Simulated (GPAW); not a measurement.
# Calculation of the molecule and its ions of CH₄GaS

The run: calculation of the molecule and its ions of CH₄GaS, multiplicity 2. Method and program: PBE/real-space grid, UKS, scalar-relativistic datasets (GPAW 26.7.0).

The geometry comes from this level: PBE0-D4/def2-TZVP.

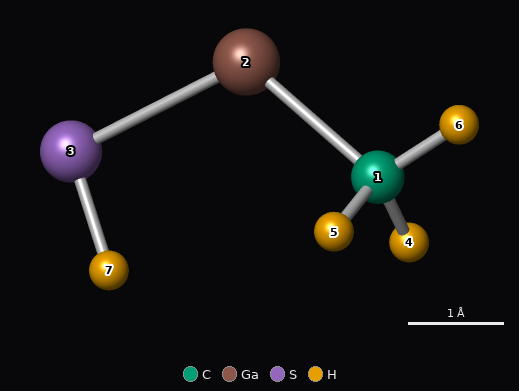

Fig. 1: The structure (ball-and-stick view, seen at a tilt; atoms are numbered from 1 in the order of the input). Sticks mark near contacts.

## Input (calc.py)
```python
from ase import Atoms
from gpaw import GPAW

atoms = Atoms(["C", "Ga", "S", "H", "H", "H", "H"],
    positions=[[ -0.760700,   0.655100,  -0.343900],
               [  0.076900,  -0.018700,   1.337900],
               [  1.747300,  -1.497800,   1.144600],
               [ -1.160100,  -0.200800,  -0.893900],
               [  0.016300,   1.134100,  -0.945000],
               [ -1.560200,   1.367200,  -0.145000],
               [  1.701900,  -1.507300,  -0.200600]])
atoms.center(vacuum=4.5)

energies = {}
for name, charge, unpaired in [("neutral", 0, 1), ("oxidised", 1, 0)]:
    atoms.set_initial_magnetic_moments([unpaired / len(atoms)] * len(atoms))
    calc = GPAW(mode="fd",
                symmetry="off",
                xc="PBE",
                occupations={"name": "fermi-dirac", "width": 0.01, "fixmagmom": unpaired > 0},
                maxiter=100,
                charge=charge,
                h=0.18,
                txt=f'{name}.txt')
    atoms.calc = calc
    energies[name] = atoms.get_potential_energy()
    print(f'{name:10} {energies[name]:12.5f} eV')

ip = energies["oxidised"] - energies["neutral"]
print(f"Vertical IP             {ip:.3f} eV")
```

Machine: 1 thread of Arm Neoverse V2, 24 GiB of memory available, shared host.

Launched with:
```bash
python3 calc.py
```

## Output
```
neutral       -29.24710 eV
oxidised      -21.64080 eV
Vertical IP             7.606 eV
```

## Key numbers

```csv
quantity,value
outcome,converged
ionisation energy,7.61 eV
wall time,71 s
peak memory,1.2 GiB
```
